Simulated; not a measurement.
# Simulated STM of Rh(100)-c(2x2)-Pb surface alloy, part 2 of 3

What would an STM show on Rh(100)-c(2x2)-Pb surface alloy at several biases?

Plane-wave DFT, LDA, built-in PAW (the session's first sound run).

So far, work function, upper face (eV): step 2 (relaxing the slab) 4.41.

**3. Band densities for the images**

This step: plane-wave DFT, LDA, built-in PAW; Tersoff-Hamann images.

In the Tersoff-Hamann model the current follows the density of the states between the Fermi level and the bias, at the tip's place. That density is a faint tail, so the mesh is dense, empty bands are added and converged tightly, and narrow windows give the spectrum.

Input file input.yaml:

```yaml
crystal:
  lattice:
    - [3.8, 0.0, 0.0]
    - [0.0, 3.8, 0.0]
    - [0.0, 0.0, 23.064]
  atoms:
    - { symbol: Rh, position: [0.0, 0.5, 0.3685397156] }
    - { symbol: Rh, position: [0.5, 0.0, 0.3685397156] }
    - { symbol: Rh, position: [0.0, 0.0, 0.4509191814] }
    - { symbol: Rh, position: [0.5, 0.5, 0.4509191814] }
    - { symbol: Rh, position: [0.0, 0.5, 0.5294569041] }
    - { symbol: Rh, position: [0.5, 0.0, 0.5294569041] }
    - { symbol: Rh, position: [0.0, 0.0, 0.61087439] }
    - { symbol: Pb, position: [0.5, 0.5, 0.6312391159] }
kpoints:
  mp_grid: { grid: [16, 16, 1] }
hamiltonian:
  xc: lda
scf:
  occupations: { method: fermi_dirac, width: 0.05 }
  convergence: { dr2_threshold: 1.0e-09 }
  n_extra_bands: 18
efield:
  axis: 3
  dipole_correction: true
  ramp_position: 0.97
  ramp_width: 0.06
output:
  band_densities:
    - { e_range: [-0.1, 0] }
    - { e_range: [-0.5, 0] }
    - { e_range: [-1.0, 0] }
    - { e_range: [0, 0.1] }
    - { e_range: [0, 0.5] }
    - { e_range: [0, 1.0] }
    - { e_range: [-2.0, -1.8] }
    - { e_range: [-1.8, -1.6] }
    - { e_range: [-1.6, -1.4] }
    - { e_range: [-1.4, -1.2] }
    - { e_range: [-1.2, -1.0] }
    - { e_range: [-1.0, -0.8] }
    - { e_range: [-0.8, -0.6] }
    - { e_range: [-0.6, -0.4] }
    - { e_range: [-0.4, -0.2] }
    - { e_range: [-0.2, 0.0] }
    - { e_range: [0.0, 0.2] }
    - { e_range: [0.2, 0.4] }
    - { e_range: [0.4, 0.6] }
    - { e_range: [0.6, 0.8] }
    - { e_range: [0.8, 1.0] }
    - { e_range: [1.0, 1.2] }
    - { e_range: [1.2, 1.4] }
    - { e_range: [1.4, 1.6] }
    - { e_range: [1.6, 1.8] }
    - { e_range: [1.8, 2.0] }
  band_residual_tolerance: 0.0001
  dos: { projected: true, e_range: [-5, 4] }
  write_potential: true
  write_density: true
  volumetric_format: npy
```

Started as:

```console
dft run input.yaml --threads 2 --pin off --max-ram 3072MiB --backend cpu --events-out ev --progress --plain --runs-dir out
```

Numbers of over 12 decimals in the logs are rounded to 6 here.

What it wrote:

```text
[...]
Crystal: 8 atoms, lattice volume = 333.044 Å³
Basis set: ecut = 420 eV, 6501 PW (Γ)
Bands: 85, of which v1, the nominal top of the filled ones, is band 67 counted from 1 (66 counted from 0)
Symmetry: 8 space group operations
[...]
k-points: 45 of 256
[...]
SCF iter   1: F=—  HF=-55549.308794 eV  |F-HF|=—  |Δ(HF+E_count)|=         —  Δρ=1.48e-2  dr2=4.80e0  ethr=1.77e-3  p=0.089 e·Å  D=4.82e-2 V/Å  ΔV_dip=-1.11 eV  dr2_dipole=1.43e0  V_vac-E_F(+/−)=3.97/5.08 eV  ⟨swp⟩=8.6  Hψ=18812  notcnv=0  defer=139
[...]
SCF iter  12: F=-55549.140781 eV  HF=-55549.140781 eV  |F-HF|=4.34e-9  |Δ(HF+E_count)|=   2.26e-8  Δρ=2.58e-7  dr2=3.00e-10  ethr=1.00e-12  p=0.077 e·Å  D=4.20e-2 V/Å  ΔV_dip=-0.97 eV  dr2_dipole=4.66e-12  V_vac-E_F(+/−)=4.40/5.37 eV  ⟨swp⟩=18.2  Hψ=16452  notcnv=0
SCF 1 converged in 12 iterations: F = -55549.140781 eV  dr2 = 3.00e-10
[...]
SCF converged after 12 iterations
Free energy (F): -55549.140781 eV
[...]
Internal energy: -55549.056827 eV  (E = F + TS)
E sigma→0 (E₀):  -55549.098804 eV
Entropy (-TS):   -0.083954 eV (-10.494 meV/atom)
Fermi energy:    4.248218 eV
Dipole field:    D = 0.042044 V/Å  (p = 0.077383 e·Å, saw-weighted, corrected)
Work function:   Φ+ = 4.3988 eV   Φ− = 5.3686 eV
[...]
--- Band table (eV; the first three rows and the last of 45) ---
  k-point 0: bands = [... 63 lower, 4.2926, 4.3217, 4.6249, 4.8655, 4.8718, 4.8718, 5.1675, 5.3153, ... 14 higher]
  k-point 1: bands = [... 63 lower, 4.2691, 4.3387, 4.5880, 4.6902, 4.8499, 4.8675, 5.0487, 5.2249, ... 14 higher]
  k-point 2: bands = [... 63 lower, 4.1906, 4.4115, 4.5094, 4.5746, 4.6867, 4.8747, 4.8928, 5.0400, ... 14 higher]
  k-point 44: bands = [... 63 lower, 3.9834, 4.0679, 4.4602, 4.4602, 4.6250, 4.8216, 5.0392, 5.0392, ... 14 higher]
--- Band densities, each state counted as filled ---
  window                                       electrons  max residual (eV)  cut levels
  e_range: [-0.1, 0]                            0.531250             4.5e-6           0
  e_range: [-0.5, 0]                            5.531250             4.5e-6           0
  e_range: [-1, 0]                             11.937500             4.5e-6           0
  e_range: [0, 0.1]                             1.421875             1.8e-5           0
  e_range: [0, 0.5]                             5.906250             3.8e-5           0
  e_range: [0, 1]                              10.304688             5.0e-5           0
  e_range: [-2, -1.8]                           2.265625             3.0e-6           0
  e_range: [-1.8, -1.6]                         1.789062             2.8e-6           0
  e_range: [-1.6, -1.4]                         2.507812             2.8e-6           0
  e_range: [-1.4, -1.2]                         2.078125             3.0e-6           0
  e_range: [-1.2, -1]                           2.828125             3.2e-6           0
  e_range: [-1, -0.8]                           2.507812             3.0e-6           0
  e_range: [-0.8, -0.6]                         2.664062             3.0e-6           0
  e_range: [-0.6, -0.4]                         2.460938             3.2e-6           0
  e_range: [-0.4, -0.2]                         2.796875             3.1e-6           0
  e_range: [-0.2, 0]                            1.507812             4.5e-6           0
  e_range: [0, 0.2]                             2.421875             2.6e-5           0
  e_range: [0.2, 0.4]                           2.703125             3.8e-5           0
  e_range: [0.4, 0.6]                           1.789062             5.0e-5           0
  e_range: [0.6, 0.8]                           2.429688             4.7e-5           0
  e_range: [0.8, 1]                             0.960938             4.3e-5           0
  e_range: [1, 1.2]                             0.664062             4.9e-5           0
  e_range: [1.2, 1.4]                           0.750000             3.4e-5           0
  e_range: [1.4, 1.6]                           0.632812             4.8e-5           0
  e_range: [1.6, 1.8]                           0.406250             2.9e-5           0
  e_range: [1.8, 2]                             0.664062             3.5e-5           0
```

The job ended after 3.7 min (2 threads of Arm Neoverse N1, shared host; peak memory 1.5 GiB; 7.1 min of CPU time).

Numbers from this step:

- energy at zero smearing: -55549.0988 eV
- work function, upper face: 4.399 eV
- work function, lower face: 5.369 eV
- dipole along the normal: 0.07738 e·Å
- decay constant at -0.1 V: 1.137 Å⁻¹
- decay constant at -0.5 V: 1.207 Å⁻¹
- decay constant at -1 V: 1.216 Å⁻¹
- decay constant at +0.1 V: 1.176 Å⁻¹
- decay constant at +0.5 V: 1.143 Å⁻¹
- decay constant at +1 V: 1.082 Å⁻¹
- step between the vacuum levels: -0.9697 eV

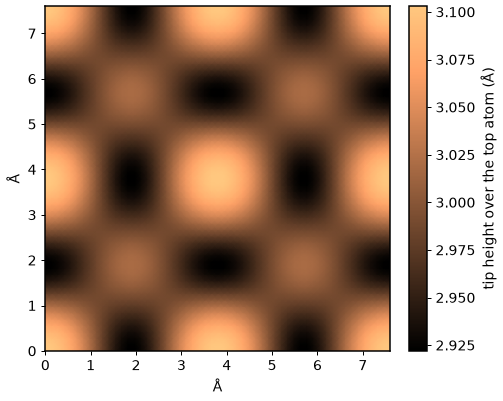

Tip height over the top atom over a1 and a2. Constant current at the density 5.603e-05 e/Å^3, sample bias +0.1 V. The cell is repeated, with its origin at the lower left corner.

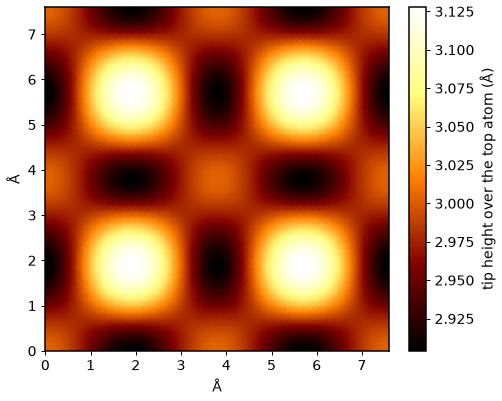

Tip height over the top atom over a1 and a2. Constant current at the density 2.166e-04 e/Å^3, sample bias +0.5 V. The cell is repeated, with its origin at the lower left corner.

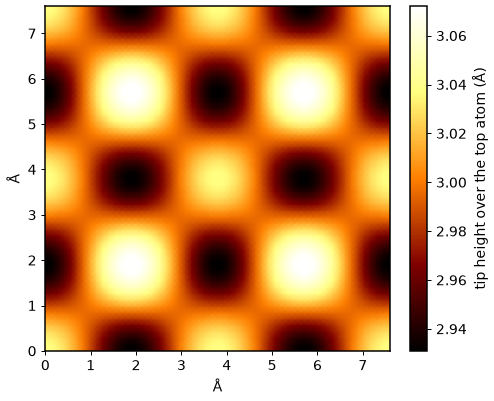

Tip height over the top atom over a1 and a2. Constant current at the density 2.270e-05 e/Å^3, sample bias -0.1 V. The cell is repeated, with its origin at the lower left corner.

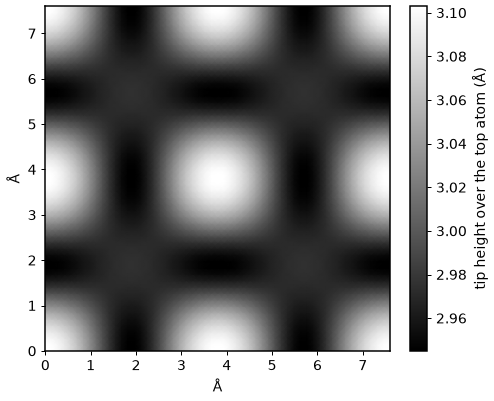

Tip height over the top atom over a1 and a2. Constant current at the density 1.256e-04 e/Å^3, sample bias -0.5 V. The cell is repeated, with its origin at the lower left corner.

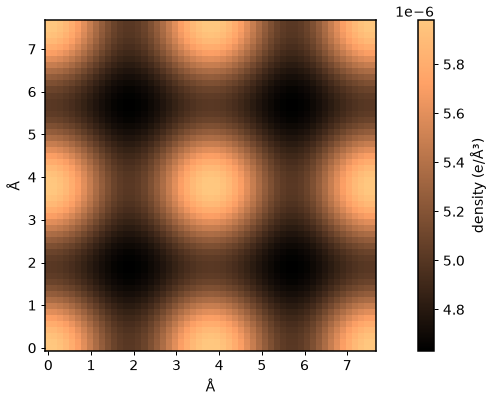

Density over a1 and a2. Constant height 4.5 Å over the top atom, sample bias -1 V. The cell is repeated, with its origin at the lower left corner.

Table of local density of states 4 A over the top atom by energy, zero at the Fermi level; values in e/(Å³ eV):

| energy (eV) | mean over the cell | over Pb (atom 8) | over Rh (atom 7) |
| --- | --- | --- | --- |
| -1.90 | 1.3e-5 | 1.6e-5 | 1.1e-5 |
| -1.70 | 3.3e-6 | 4.3e-6 | 2.6e-6 |
| -1.50 | 1.3e-5 | 1.4e-5 | 1.3e-5 |
| -1.30 | 6.4e-6 | 7.0e-6 | 6.8e-6 |
| -1.10 | 4.3e-5 | 4.2e-5 | 5.0e-5 |
| -0.90 | 1.5e-5 | 1.5e-5 | 1.6e-5 |
| -0.70 | 8.8e-6 | 9.5e-6 | 9.1e-6 |
| -0.50 | 2.0e-5 | 1.2e-5 | 2.8e-5 |
| -0.30 | 1.7e-5 | 1.3e-5 | 2.3e-5 |
| -0.10 | 2.7e-5 | 3.0e-5 | 2.8e-5 |
| -0.05 | 2.4e-5 | 2.4e-5 | 2.6e-5 |
| 0.05 | 5.5e-5 | 4.9e-5 | 6.8e-5 |
| 0.10 | 4.5e-5 | 4.7e-5 | 5.0e-5 |
| 0.30 | 5.8e-5 | 7.0e-5 | 5.5e-5 |
| 0.50 | 1.8e-5 | 1.5e-5 | 2.2e-5 |
| 0.70 | 5.7e-5 | 5.3e-5 | 6.5e-5 |
| 0.90 | 9.5e-5 | 8.7e-5 | 1.1e-4 |
| 1.10 | 6.4e-5 | 6.8e-5 | 6.6e-5 |
| 1.30 | 9.7e-5 | 1.1e-4 | 9.6e-5 |
| 1.50 | 9.6e-5 | 1.1e-4 | 9.0e-5 |
| 1.70 | 7.8e-5 | 1.0e-4 | 6.3e-5 |
| 1.90 | 1.4e-4 | 1.6e-4 | 1.4e-4 |

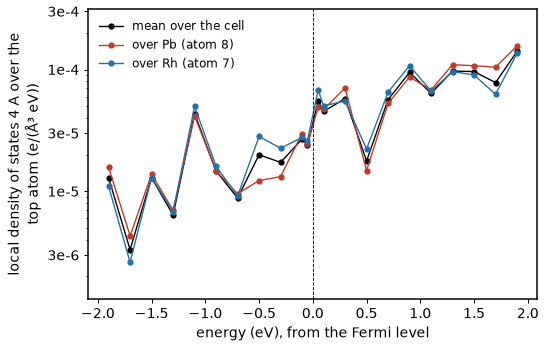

Local density of states 4 A over the top atom against energy.

States from 0 to 0.1 eV. Planar mean of the window's density against height over the top atom:

| height over the top atom (Å) | planar mean of the window's density (e/Å³) |
| --- | --- |
| 1.50 | 0.00129 |
| 1.75 | 8.1e-4 |
| 2.00 | 4.9e-4 |
| 2.25 | 2.9e-4 |
| 2.50 | 1.7e-4 |
| 2.75 | 9.8e-5 |
| 3.00 | 5.6e-5 |
| 3.25 | 3.2e-5 |
| 3.50 | 1.8e-5 |
| 3.75 | 9.9e-6 |
| 4.00 | 5.5e-6 |
| 4.25 | 3.0e-6 |
| 4.50 | 1.7e-6 |
| 4.75 | 9.3e-7 |
| 5.00 | 5.1e-7 |
| 5.25 | 2.8e-7 |
| 5.50 | 1.5e-7 |
| 5.75 | 8.5e-8 |
| 6.00 | 4.7e-8 |
| 6.25 | 2.6e-8 |
| 6.50 | 1.4e-8 |
| 6.75 | 7.9e-9 |
| 7.00 | 4.3e-9 |

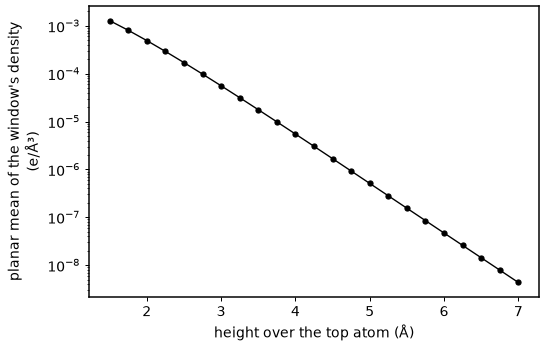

Planar mean of the window's density, plotted against height over the top atom.

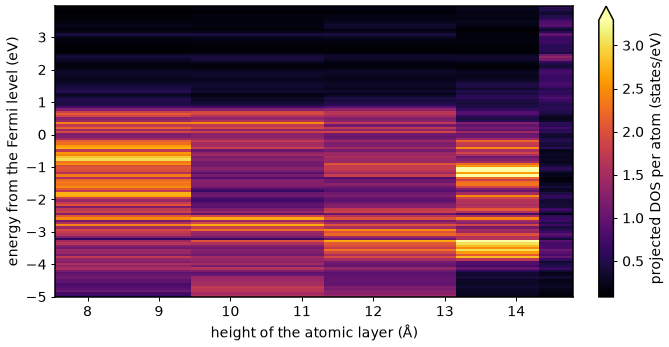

Projected DOS per atom over height of the atomic layer and energy from the Fermi level. Layers: Rh2 Rh2 Rh2 Rh Pb from below.

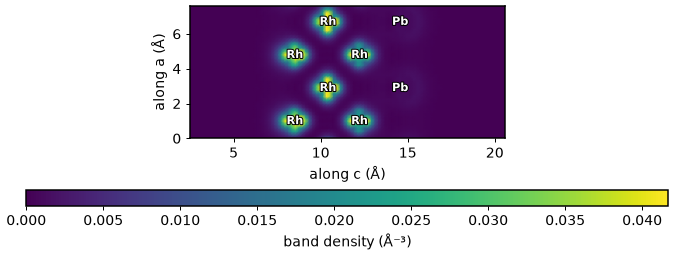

Band density in the ca plane at fractional y = 0.500, with atoms of Rh and Pb within 0.2 Å of it. The map starts off the cell's origin, so that atoms lie inside it. The far vacuum is left out of the map.

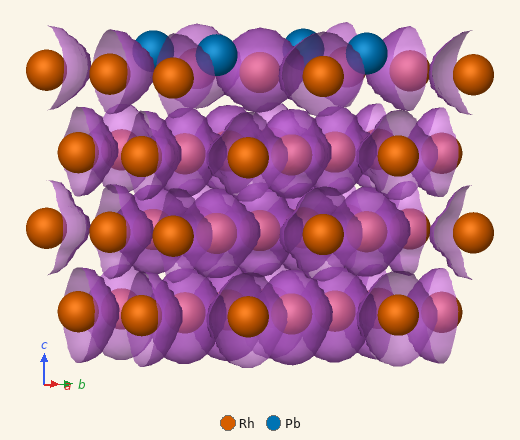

Surface of band density = 0.0053 Å⁻³, which holds about 70 % of the integral of its size. 2×2×1 cells are drawn.

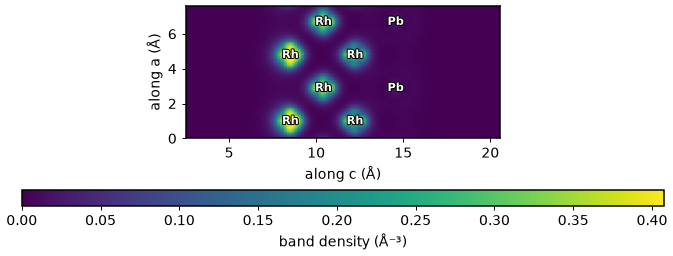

Band density in the ca plane at fractional y = 0.500, with atoms of Rh and Pb within 0.2 Å of it. The map starts off the cell's origin, so that atoms lie inside it. The far vacuum is left out of the map.

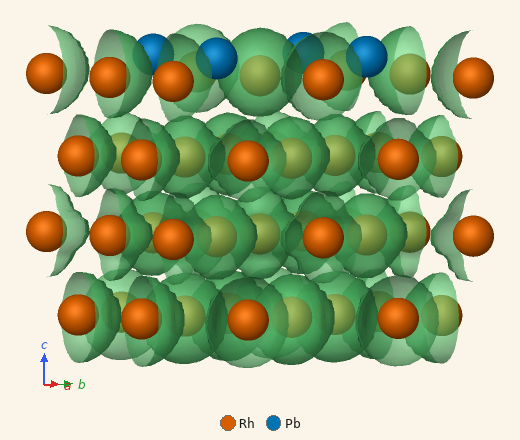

Surface of band density = 0.058 Å⁻³, which holds about 70 % of the integral of its size. 2×2×1 cells are drawn.

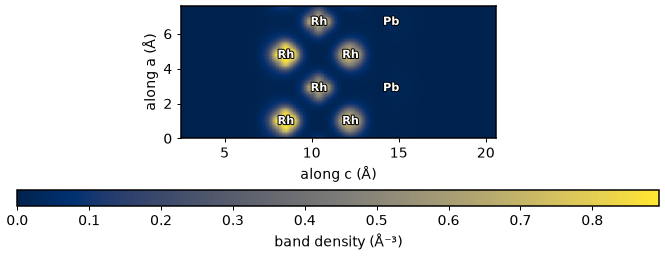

Band density in the ca plane at fractional y = 0.500, with atoms of Rh and Pb within 0.2 Å of it. The map starts off the cell's origin, so that atoms lie inside it. The far vacuum is left out of the map.

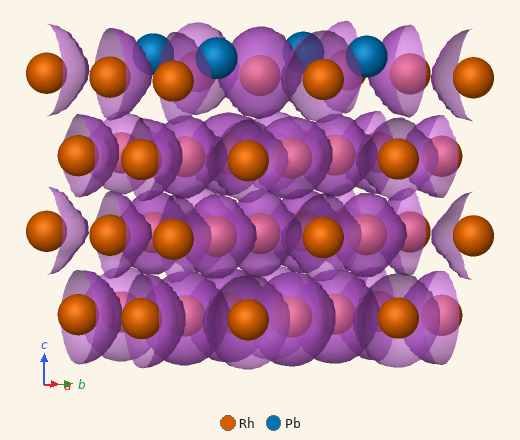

Surface of band density = 0.12 Å⁻³, which holds about 70 % of the integral of its size. 2×2×1 cells are drawn.

By hand: a state at energy E under a flat barrier decays with κ = 0.512 √(barrier in eV) Å⁻¹. For the window at +0.1 V the mean barrier is 4.40 − (+0.05) = 4.35 eV, so κ = 1.07 Å⁻¹ for states at the zone centre; the fit gives 1.18 Å⁻¹. It is larger, as for states with momentum along the surface, which decay faster.

Over the biases and setpoints the corrugation runs from 0.044 to 0.23 Å.

**4. Varying the input**

A run with a changed input: it repeats the earlier run that gave the images with kpoints.mp_grid.grid from [16, 16, 1] to [4, 4, 1]; its output block differs too.

input.yaml, the sections that differ from step 3:

```yaml
kpoints:
  mp_grid: { grid: [4, 4, 1] }
output:
  band_densities: [{ e_range: [-0.5, 0] }, { e_range: [0, 0.5] }]
  write_potential: true
  write_density: true
  volumetric_format: npy
# crystal, hamiltonian, scf, efield: as in step 3
```

What it wrote:

```text
[...]
Crystal: 8 atoms, lattice volume = 333.044 Å³
Basis set: ecut = 420 eV, 6501 PW (Γ)
Bands: 85, of which v1, the nominal top of the filled ones, is band 67 counted from 1 (66 counted from 0)
Symmetry: 8 space group operations
[...]
k-points: 6 of 16
[...]
SCF iter   1: F=—  HF=-55549.384299 eV  |F-HF|=—  |Δ(HF+E_count)|=         —  Δρ=1.55e-2  dr2=5.71e0  ethr=1.77e-3  p=0.089 e·Å  D=4.82e-2 V/Å  ΔV_dip=-1.11 eV  dr2_dipole=1.55e0  V_vac-E_F(+/−)=3.89/5.01 eV  ⟨swp⟩=9.0  Hψ=2572  notcnv=0  defer=14
[...]
SCF iter  13: F=-55549.186062 eV  HF=-55549.186062 eV  |F-HF|=1.83e-9  |Δ(HF+E_count)|=   1.60e-8  Δρ=1.81e-7  dr2=1.81e-10  ethr=1.00e-12  p=0.087 e·Å  D=4.72e-2 V/Å  ΔV_dip=-1.09 eV  dr2_dipole=6.61e-11  V_vac-E_F(+/−)=4.37/5.45 eV  ⟨swp⟩=14.8  Hψ=1988  notcnv=0
SCF 1 converged in 13 iterations: F = -55549.186062 eV  dr2 = 1.81e-10
[...]
SCF converged after 13 iterations
Free energy (F): -55549.186062 eV
[...]
Internal energy: -55549.111769 eV  (E = F + TS)
E sigma→0 (E₀):  -55549.148916 eV
Entropy (-TS):   -0.074293 eV (-9.287 meV/atom)
Fermi energy:    4.252252 eV
Dipole field:    D = 0.047194 V/Å  (p = 0.086861 e·Å, saw-weighted, corrected)
Work function:   Φ+ = 4.3654 eV   Φ− = 5.4539 eV
[...]
--- Band table (eV; the first three rows and the last of 6) ---
  k-point 0: bands = [... 63 lower, 4.2238, 4.2659, 4.5850, 4.7990, 4.8130, 4.8130, 5.0643, 5.2628, ... 14 higher]
  k-point 1: bands = [... 63 lower, 3.7702, 4.0378, 4.0859, 4.2829, 4.4103, 4.4311, 4.6210, 4.7393, ... 14 higher]
  k-point 2: bands = [... 63 lower, 3.1866, 3.2207, 3.2352, 3.7091, 3.9947, 4.5029, 4.5506, 4.5684, ... 14 higher]
  k-point 5: bands = [... 63 lower, 3.9521, 4.0860, 4.3838, 4.3838, 4.5720, 4.7737, 4.9995, 4.9995, ... 14 higher]
--- Band densities, each state counted as filled ---
  window                                       electrons  max residual (eV)  cut levels
  e_range: [-0.5, 0]                            4.000000             2.9e-6           0
  e_range: [0, 0.5]                             6.875000             2.9e-5           0
```

The job ended after 24 s (2 threads; peak memory 0.64 GiB).

| quantity | this run | earlier run | difference |
| --- | --- | --- | --- |
| work function, upper face (eV) | 4.365 | 4.399 | -0.033 |
| work function, lower face (eV) | 5.454 | 5.369 | 0.085 |
| dipole along the normal (e·Å) | 0.08686 | 0.07738 | 0.0095 |
| decay constant at -0.5 V (Å⁻¹) | 1.220 | 1.207 | 0.014 |
| corrugation at -0.5 V, setpoint from 3 Å (Å) | 0.2273 | 0.1603 | 0.067 |
| decay constant at +0.5 V (Å⁻¹) | 1.121 | 1.143 | -0.022 |
| corrugation at +0.5 V, setpoint from 3 Å (Å) | 0.1988 | 0.2271 | -0.028 |

What moves beyond 0.01 in its unit (for the dipole 0.5 % and 5e-5 e·Å, for corrugations under 0.1 Å a tenth of their size): dipole along the normal (+0.00948 e·Å), work function, lower face (+0.0854 eV), corrugation at -0.5 V, setpoint from 3 Å (+0.067 Å), work function, upper face (-0.0334 eV) and corrugation at +0.5 V, setpoint from 3 Å (-0.0282 Å), among others.

The change shows in the results, which are not taken further.

[end of part 2 of 3]

[Logs are printed without paths, hosts, clocks, repeated set-up lines and the standing remarks that a program may print on its own settings, such as how far it seeks lower states.]

[Hosts, paths, dates, database ids (printed as entryN), source tags and the programs' standing remarks are cut or masked in the printed files.]
